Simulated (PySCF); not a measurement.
# C6H13PSi (SMILES CC1=CP(C[SiH3])CC1): what the fields show

Input file:

```
{"job": {"kind": "nmr", "xc": "PBE0", "basis": "pcSseg-1"}, "charge": 0, "multiplicity": 1}
C     -2.307812    -1.387680     0.366561
C     -1.344165    -0.357073    -0.120969
C     -0.696732    -0.389538    -1.281349
P      0.388423     1.029482    -1.601452
C      2.034895     0.317469    -1.089676
Si     2.247172    -0.606655     0.560367
C     -0.212986     1.826951    -0.019373
C     -1.035036     0.808136     0.775343
H     -3.289405    -0.941288     0.526636
H     -1.970236    -1.793369     1.320222
H     -2.406478    -2.201133    -0.347549
H     -0.819035    -1.165107    -2.021547
H      2.316779    -0.346485    -1.912490
H      2.735014     1.157416    -1.130023
H      1.278329    -1.693709     0.695288
H      2.121079     0.322199     1.688035
H      3.602168    -1.165914     0.566971
H     -0.840636     2.672017    -0.315088
H      0.627399     2.229470     0.547193
H     -0.478497     0.444499     1.644734
H     -1.959160     1.257255     1.147692
```

Command:

```sh
OMP_NUM_THREADS=1 python probes_run.py task.json out
```

Geometry: GFN2-xTB.

The calculation used PySCF 2.14.0, PBE0/pcSseg-1, SCF density, gas phase, non-relativistic.

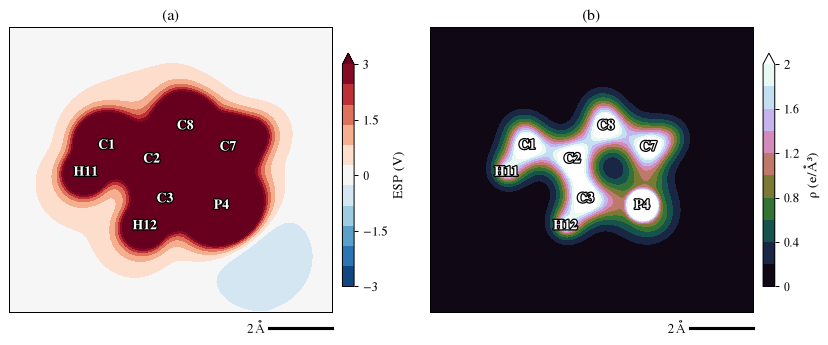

Figure 1. (a) molecular electrostatic potential; (b) total electron density on the plane of atoms C1, C2 and C3.

Describe what can be read from this map.

Answer. Atoms in the plane: C, P and H. C–C (1.33 Å): the density is about 2.3 e/Å³ at the midpoint. C–P (1.81 Å): ρ is about 1.2 e/Å³ halfway. C–H (1.08 Å): ρ is about 2 e/Å³ halfway. C–C (1.49 Å): ρ is about 1.7 e/Å³ halfway. C–P (1.87 Å): ρ at the midpoint is about 1.1 e/Å³. In this plane, outside the dense part of the molecule, the potential is most negative (−0.8 V) near P4.

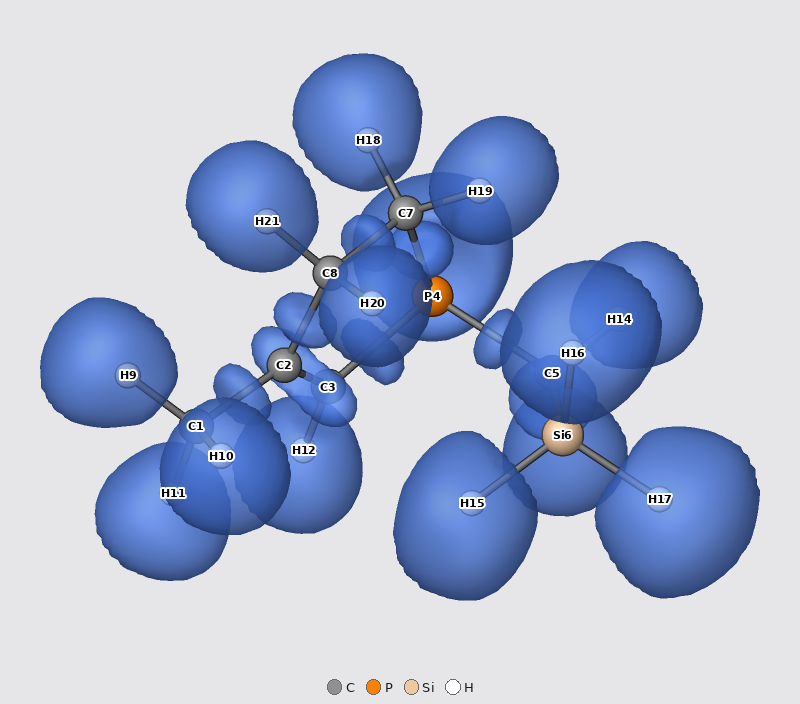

Figure 2. Isosurface of the electron localisation function at 0.85 (blue), seen at a tilt. Only the valence region is drawn (cores and ρ < 0.01 e/Å³ removed).

Identify the bonds, lone pairs and shells in this picture.

Answer. At this value the surface marks out four regions between bonded C–C atoms (shared pairs), three regions between bonded C–P atoms (shared pairs), one region between bonded C–Si atoms (shared pairs), 13 regions around hydrogen nuclei and one lobe on P, pointing away from the bonds (lone pairs). Profiles from the grid: C–C (1.33 Å): the ELF peaks at about 0.90 between the atoms; a multiple bond. C–P (1.81 Å): the ELF peaks at about 0.95 between the atoms, as expected for a covalent bond.

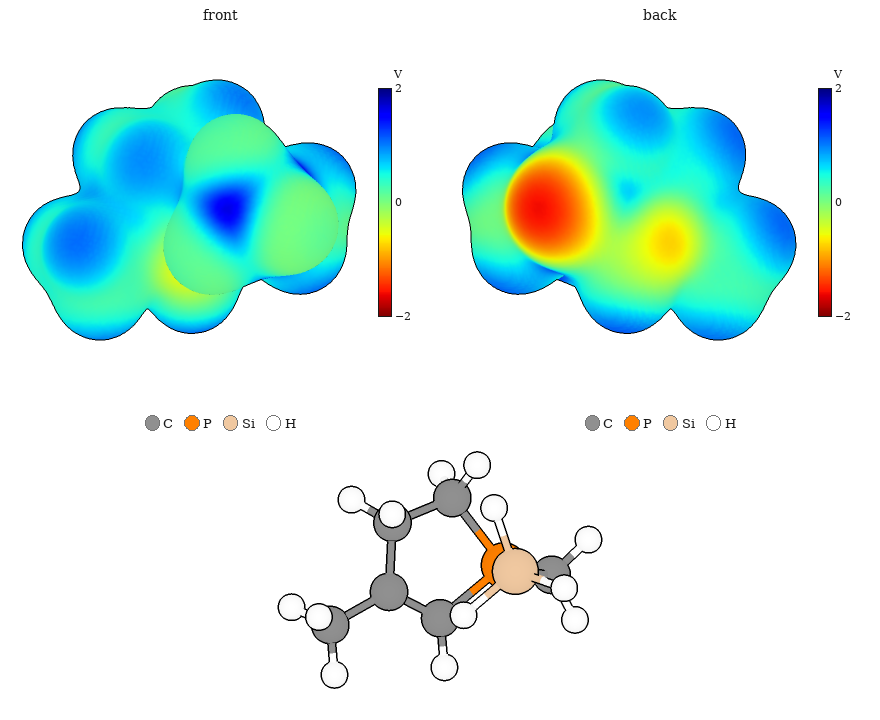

Figure 3. The molecular electrostatic potential painted on the density surface at 0.004 e/bohr³, seen from the front and from behind; red is negative and blue positive. The bare structure is drawn below in the same view.

Which sites attract a positive test charge, and which a negative one?

Answer. A positive charge is drawn to the negative regions and a negative charge to the positive ones. The most negative region (about −1.5 V) lies over P4, the most positive (about +1.5 V) over Si6.

Timing: the PBE0/pcSseg-1 NMR shielding run behind this (21 atoms in its input) took 74 s of wall time on one thread of AMD EPYC 7R43, with a peak memory of 0.91 GiB. The host was shared with other jobs.
